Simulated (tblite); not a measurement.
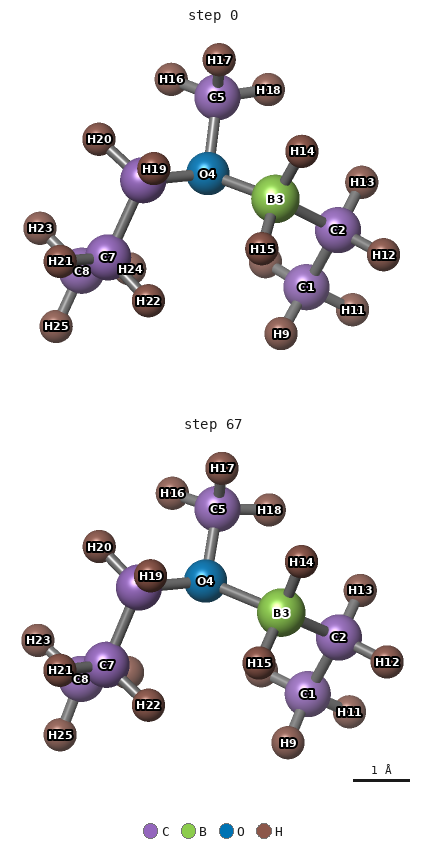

The structure of C6H17BO before (top) and after (bottom) a relaxation, at one scale.

Style: ball-and-stick. Shown at a tilt.

Theory: GFN2-xTB geometry optimisation, gas phase in tblite 0.8.0. 

Question: What changed between the two?

Answer: The atom that moves furthest after the best rigid fit is an H atom (0.21 Å). By element the largest moves are H 0.21 Å, B 0.20 Å, C 0.09 Å, O 0.09 Å. Near-neighbour distances that change, for instance: B–O 1.500 → 1.691 Å, C–H 1.129 → 1.096 Å, C–O 1.443 → 1.413 Å, C–H 1.115 → 1.087 Å. Bond angles that change, for instance: H–B–H 105.3° → 113.3°, O–B–H 112.7° → 104.7°, O–B–H 111.8° → 104.3°. The energy falls by 50.3 kJ/mol in 67 geometry steps. The run took 0.86 s on 1 thread of Arm Neoverse N1, with other jobs on the host.
